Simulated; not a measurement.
## Molecular dynamics of CHFInNO (part 2 of 2)

CHFInNO, SMILES N#C[O][InH][F]; RKS BLYP/def2-SVP. The geometry comes from this level: PBE0-D4/def2-TZVP.

Geometry of the input (Å):
```
N  0.8628  -2.3466  -1.0703
C  0.4157  -1.6114  -0.2949
O  -0.0794  -0.8406  0.5837
In -0.3785  1.1561  0.4111
F  0.2306  1.6656  -1.3357
H  -1.0512  1.9769  1.7061
```

Trajectory as extended XYZ, continued
```
6
Properties=species:S:1:pos:R:3:forces:R:3 step=13 time_fs=13.0 energy=-12472.35035 temperature=459.3
N     0.8137   -2.3912   -1.1185    0.2824  -0.5956  -0.4897
C     0.3545   -1.6975   -0.2904   -0.8415   1.4971   1.5010
O    -0.1463   -0.8991    0.6327    0.6155  -1.0449  -1.2254
In   -0.3730    1.1824    0.4284    0.5055   0.3328  -0.6919
F     0.2958    1.7223   -1.5097   -0.8087  -0.4105   2.1542
H    -0.8734    1.4407    2.1993    0.2469   0.2210  -1.2482
6
Properties=species:S:1:pos:R:3:forces:R:3 step=15 time_fs=15.0 energy=-12472.30220 temperature=376.0
N     0.7994   -2.4004   -1.1220    0.0206  -0.1799   0.0307
C     0.3473   -1.7068   -0.2799   -0.5959   1.0735   0.9709
O    -0.1519   -0.9079    0.6415    0.6311  -0.9359  -1.2628
In   -0.3713    1.1872    0.4304    0.5916   0.1414  -0.8663
F     0.3018    1.7266   -1.5207   -0.8494  -0.4297   2.2742
H    -0.8532    1.3695    2.2032    0.2020   0.3305  -1.1466
6
Properties=species:S:1:pos:R:3:forces:R:3 step=16 time_fs=16.0 energy=-12472.29815 temperature=425.7
N     0.7905   -2.4034   -1.1242   -0.1275   0.0571   0.3476
C     0.3431   -1.7117   -0.2721   -0.4153   0.7669   0.5666
O    -0.1544   -0.9132    0.6459    0.6002  -0.8177  -1.2020
In   -0.3702    1.1891    0.4312    0.6552   0.0413  -1.0416
F     0.3056    1.7267   -1.5249   -0.8684  -0.4374   2.3267
H    -0.8423    1.3383    2.1880    0.1557   0.3898  -0.9972
6
Properties=species:S:1:pos:R:3:forces:R:3 step=18 time_fs=18.0 energy=-12472.29024 temperature=439.1
N     0.7733   -2.4084   -1.1313   -0.5772   0.8113   1.3715
C     0.3363   -1.7177   -0.2524    0.2556  -0.4208  -0.9487
O    -0.1575   -0.9274    0.6505    0.3862  -0.3025  -0.7701
In   -0.3672    1.1919    0.4324    0.8147  -0.1411  -1.5292
F     0.3134    1.7243   -1.5296   -0.8987  -0.4477   2.4066
H    -0.8106    1.2822    2.1420    0.0194   0.5008  -0.5301
6
Properties=species:S:1:pos:R:3:forces:R:3 step=19 time_fs=19.0 energy=-12472.27212 temperature=454.8
N     0.7653   -2.4114   -1.1356   -0.8055   1.1903   1.9136
C     0.3319   -1.7215   -0.2426    0.6442  -1.0835  -1.8127
O    -0.1578   -0.9358    0.6519    0.2268   0.0291  -0.4747
In   -0.3654    1.1933    0.4327    0.9172  -0.2296  -1.8671
F     0.3177    1.7223   -1.5298   -0.9105  -0.4506   2.4320
H    -0.7919    1.2643    2.1114   -0.0721   0.5443  -0.1911
6
Properties=species:S:1:pos:R:3:forces:R:3 step=21 time_fs=21.0 energy=-12472.21724 temperature=481.1
N     0.7497   -2.4168   -1.1427   -1.0150   1.5047   2.4681
C     0.3225   -1.7347   -0.2288    1.0820  -1.7631  -2.8104
O    -0.1556   -0.9514    0.6558   -0.0116   0.5060  -0.0690
In   -0.3610    1.1961    0.4317    1.1232  -0.4063  -2.5336
F     0.3296    1.7166   -1.5256   -0.9290  -0.4447   2.4402
H    -0.7534    1.2408    2.0579   -0.2496   0.6034   0.5048
6
Properties=species:S:1:pos:R:3:forces:R:3 step=23 time_fs=23.0 energy=-12472.22528 temperature=521.8
N     0.7315   -2.4203   -1.1429   -0.6547   0.8479   1.7217
C     0.3121   -1.7586   -0.2265    0.6741  -0.9450  -1.9761
O    -0.1545   -0.9670    0.6622    0.0059   0.5293  -0.1680
In   -0.3552    1.1986    0.4311    1.2730  -0.6375  -2.9764
F     0.3391    1.7115   -1.5145   -0.9289  -0.4236   2.3866
H    -0.7196    1.2335    2.0258   -0.3694   0.6289   1.0122
6
Properties=species:S:1:pos:R:3:forces:R:3 step=24 time_fs=24.0 energy=-12472.26080 temperature=598.1
N     0.7222   -2.4196   -1.1416   -0.2747   0.1938   0.8801
C     0.3071   -1.7721   -0.2292    0.2428  -0.1369  -1.0317
O    -0.1536   -0.9754    0.6640    0.0363   0.4907  -0.2605
In   -0.3518    1.1995    0.4311    1.2774  -0.7645  -2.9249
F     0.3423    1.7085   -1.5065   -0.9135  -0.4049   2.3224
H    -0.7098    1.2455    2.0257   -0.3685   0.6218   1.0145
6
Properties=species:S:1:pos:R:3:forces:R:3 step=26 time_fs=26.0 energy=-12472.33475 temperature=698.2
N     0.7064   -2.4184   -1.1382    0.4322  -1.0289  -0.7804
C     0.2900   -1.7971   -0.2354   -0.4865   1.3174   0.7689
O    -0.1520   -0.9931    0.6690    0.0212   0.4765  -0.3691
In   -0.3438    1.2006    0.4312    1.1259  -0.9775  -2.2211
F     0.3488    1.7004   -1.4877   -0.8519  -0.3484   2.1229
H    -0.7067    1.2880    2.0597   -0.2409   0.5609   0.4787
6
Properties=species:S:1:pos:R:3:forces:R:3 step=27 time_fs=27.0 energy=-12472.36142 temperature=720.9
N     0.7006   -2.4176   -1.1378    0.6614  -1.4297  -1.3367
C     0.2792   -1.8084   -0.2370   -0.6875   1.7849   1.3358
O    -0.1521   -1.0012    0.6710   -0.0238   0.4993  -0.3582
In   -0.3395    1.2009    0.4310    1.0237  -1.0409  -1.7963
F     0.3512    1.6972   -1.4782   -0.8113  -0.3202   2.0024
H    -0.7036    1.3234    2.0826   -0.1625   0.5066   0.1530
6
Properties=species:S:1:pos:R:3:forces:R:3 step=29 time_fs=29.0 energy=-12472.41611 temperature=697.3
N     0.6908   -2.4170   -1.1426    0.6023  -1.4492  -1.3158
C     0.2586   -1.8253   -0.2342   -0.5059   1.7819   1.1687
O    -0.1510   -1.0128    0.6742   -0.1664   0.6261  -0.1711
In   -0.3297    1.2013    0.4308    0.8150  -1.0802  -1.0374
F     0.3529    1.6913   -1.4573   -0.7065  -0.2570   1.7154
H    -0.6977    1.3993    2.1211   -0.0385   0.3784  -0.3596
6
Properties=species:S:1:pos:R:3:forces:R:3 step=31 time_fs=31.0 energy=-12472.47036 temperature=682.6
N     0.6808   -2.4191   -1.1526    0.1265  -0.8735  -0.3894
C     0.2413   -1.8367   -0.2271    0.0618   1.1477   0.1022
O    -0.1507   -1.0226    0.6815   -0.2684   0.7437  -0.0057
In   -0.3195    1.2012    0.4297    0.6208  -1.0916  -0.3977
F     0.3520    1.6855   -1.4328   -0.5696  -0.1789   1.3393
H    -0.6834    1.4783    2.1406    0.0290   0.2526  -0.6487
6
Properties=species:S:1:pos:R:3:forces:R:3 step=32 time_fs=32.0 energy=-12472.49128 temperature=828.6
N     0.6750   -2.4222   -1.1589   -0.1779  -0.4797   0.2462
C     0.2351   -1.8404   -0.2230    0.4005   0.7021  -0.6107
O    -0.1504   -1.0272    0.6855   -0.3066   0.8178   0.0815
In   -0.3146    1.2014    0.4291    0.5251  -1.0963  -0.0888
F     0.3519    1.6835   -1.4188   -0.4884  -0.1328   1.1109
H    -0.6727    1.5215    2.1442    0.0473   0.1889  -0.7390
6
Properties=species:S:1:pos:R:3:forces:R:3 step=34 time_fs=34.0 energy=-12472.52111 temperature=982.3
N     0.6635   -2.4284   -1.1691   -0.5672   0.0201   1.1107
C     0.2257   -1.8500   -0.2156    0.8078   0.2000  -1.5514
O    -0.1510   -1.0344    0.6914   -0.3375   0.8832   0.1895
In   -0.3044    1.2026    0.4268    0.3116  -1.1357   0.5958
F     0.3513    1.6782   -1.3859   -0.2708  -0.0058   0.4897
H    -0.6409    1.6380    2.1321    0.0561   0.0381  -0.8342
6
Properties=species:S:1:pos:R:3:forces:R:3 step=35 time_fs=35.0 energy=-12472.53455 temperature=1004.9
N     0.6573   -2.4309   -1.1725   -0.5886   0.0482   1.1862
C     0.2227   -1.8556   -0.2149    0.7713   0.3108  -1.5190
O    -0.1533   -1.0365    0.6940   -0.2876   0.7908   0.1034
In   -0.2999    1.2032    0.4259    0.1966  -1.1695   0.9412
F     0.3510    1.6744   -1.3696   -0.1471   0.0661   0.1385
H    -0.6297    1.7093    2.1152    0.0555  -0.0464  -0.8503
6
Properties=species:S:1:pos:R:3:forces:R:3 step=37 time_fs=37.0 energy=-12472.54998 temperature=1041.6
N     0.6446   -2.4401   -1.1795   -0.5259   0.0042   1.1075
C     0.2203   -1.8653   -0.2193    0.5129   0.7810  -1.0228
O    -0.1560   -1.0386    0.7004   -0.1088   0.4649  -0.2720
In   -0.2919    1.2041    0.4243   -0.0442  -1.2734   1.5873
F     0.3526    1.6641   -1.3391    0.1212   0.2177  -0.6096
H    -0.6205    1.8562    2.0576    0.0449  -0.1944  -0.7903
6
Properties=species:S:1:pos:R:3:forces:R:3 step=39 time_fs=39.0 energy=-12472.54458 temperature=1118.2
N     0.6319   -2.4514   -1.1853   -0.3572  -0.1225   0.8425
C     0.2260   -1.8702   -0.2264    0.1571   1.2354  -0.4115
O    -0.1569   -1.0406    0.7036    0.0622   0.2465  -0.5796
In   -0.2846    1.2067    0.4228   -0.2916  -1.4941   2.0928
F     0.3571    1.6550   -1.3091    0.4369   0.3766  -1.4528
H    -0.6217    2.0076    1.9525   -0.0075  -0.2419  -0.4914
6
Properties=species:S:1:pos:R:3:forces:R:3 step=40 time_fs=40.0 energy=-12472.52208 temperature=1115.5
N     0.6264   -2.4561   -1.1876   -0.2262  -0.2568   0.5811
C     0.2302   -1.8705   -0.2319   -0.0560   1.5003   0.0066
O    -0.1557   -1.0417    0.7048    0.1366   0.1685  -0.7193
In   -0.2809    1.2083    0.4222   -0.4303  -1.6331   2.3692
F     0.3603    1.6509   -1.2945    0.6127   0.4609  -1.9049
H    -0.6246    2.0809    1.8942   -0.0368  -0.2399  -0.3327
6
Properties=species:S:1:pos:R:3:forces:R:3 step=42 time_fs=42.0 energy=-12472.44156 temperature=978.9
N     0.6123   -2.4643   -1.1885    0.1508  -0.7115  -0.2385
C     0.2404   -1.8673   -0.2434   -0.6215   2.2083   1.1659
O    -0.1553   -1.0417    0.7083    0.3138  -0.0055  -1.0299
In   -0.2725    1.2100    0.4206   -0.7236  -1.8831   2.9942
F     0.3666    1.6423   -1.2703    0.9645   0.6259  -2.7935
H    -0.6228    2.2187    1.7799   -0.0839  -0.2341  -0.0982
6
Properties=species:S:1:pos:R:3:forces:R:3 step=44 time_fs=44.0 energy=-12472.37127 temperature=811.4
N     0.5997   -2.4717   -1.1941    0.0857  -0.4595   0.0399
C     0.2488   -1.8547   -0.2499   -0.6238   1.9031   0.9395
O    -0.1549   -1.0423    0.7102    0.3832   0.0652  -1.0619
In   -0.2625    1.2100    0.4205   -0.9864  -2.0027   3.5387
F     0.3696    1.6335   -1.2553    1.2440   0.7431  -3.4942
H    -0.6230    2.3439    1.6683   -0.1027  -0.2492   0.0380
6
Properties=species:S:1:pos:R:3:forces:R:3 step=45 time_fs=45.0 energy=-12472.34359 temperature=784.9
N     0.5958   -2.4765   -1.1976   -0.0790  -0.0945   0.5232
C     0.2507   -1.8468   -0.2518   -0.4211   1.3824   0.3429
O    -0.1544   -1.0448    0.7090    0.3502   0.2126  -0.9378
In   -0.2577    1.2096    0.4214   -1.1140  -1.9687   3.7924
F     0.3710    1.6279   -1.2502    1.3503   0.7800  -3.7534
H    -0.6298    2.4047    1.6176   -0.0863  -0.3117   0.0328
6
Properties=species:S:1:pos:R:3:forces:R:3 step=47 time_fs=47.0 energy=-12472.27402 temperature=716.7
N     0.5932   -2.4865   -1.2050   -0.4334   0.7110   1.5566
C     0.2539   -1.8315   -0.2557    0.0392   0.2480  -0.9575
O    -0.1523   -1.0493    0.7048    0.2540   0.4927  -0.6431
In   -0.2494    1.2077    0.4242   -1.3505  -1.7079   4.2203
F     0.3768    1.6150   -1.2432    1.5022   0.8147  -4.0971
H    -0.6495    2.5269    1.5244   -0.0115  -0.5586  -0.0792
6
Properties=species:S:1:pos:R:3:forces:R:3 step=48 time_fs=48.0 energy=-12472.24660 temperature=721.8
N     0.5928   -2.4895   -1.2081   -0.5295   0.9501   1.8259
C     0.2550   -1.8246   -0.2597    0.1853  -0.1185  -1.3311
O    -0.1498   -1.0504    0.7020    0.2065   0.5894  -0.5215
In   -0.2457    1.2058    0.4262   -1.4110  -1.5317   4.2719
F     0.3808    1.6076   -1.2425    1.5231   0.7975  -4.1238
H    -0.6582    2.5840    1.4768    0.0257  -0.6867  -0.1214
6
Properties=species:S:1:pos:R:3:forces:R:3 step=50 time_fs=50.0 energy=-12472.26144 temperature=864.1
N     0.5935   -2.4909   -1.2129   -0.5557   1.0500   1.8411
C     0.2561   -1.8128   -0.2720    0.3673  -0.5361  -1.6608
O    -0.1418   -1.0544    0.6911    0.0524   0.8651  -0.1714
In   -0.2394    1.2006    0.4319   -1.3020  -1.2904   3.7618
F     0.3939    1.5947   -1.2495    1.4034   0.6580  -3.7370
H    -0.6684    2.6654    1.3634    0.0347  -0.7467  -0.0338
```

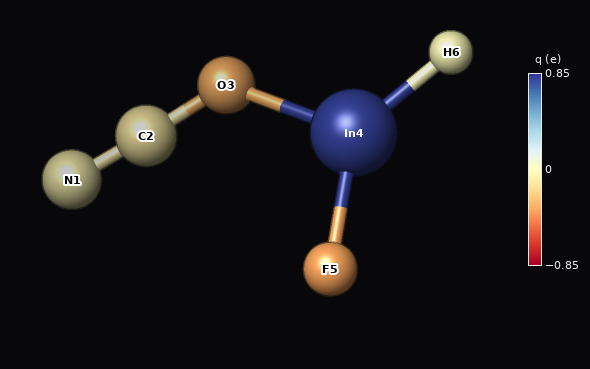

**Figure 1.** Mulliken charges, as the colour of each atom (ball-and-stick view, seen at a tilt; atoms are numbered from 1 in the order of the input). By element: N −0.04, C −0.08, O −0.32, In +0.81, F −0.35 and H −0.01 e.

Results in brief

```tsv
quantity	value
outcome	finished
mean temperature over the second half	860 K
trajectory	50 steps, 50 fs
ensemble	nvt_langevin
temperature in the input	1000 K
time step	1 fs
potential energy (last step)	−12472.2618 eV
SCF solution under orbital rotations (last step)	stable
largest force (length of the vector) (last step)	4.185 eV/Å
dipole moment (last step)	6.94 D
wall time	68 s (CPU time 2.2 min)
peak memory	0.36 GiB
```

So short a trajectory is not equilibrated. The logged temperature at the start can lie below the typed one, since it is counted over all degrees of freedom.

Hardware used: 2 threads of Arm Neoverse V1. The host was shared, and the program was a development build.
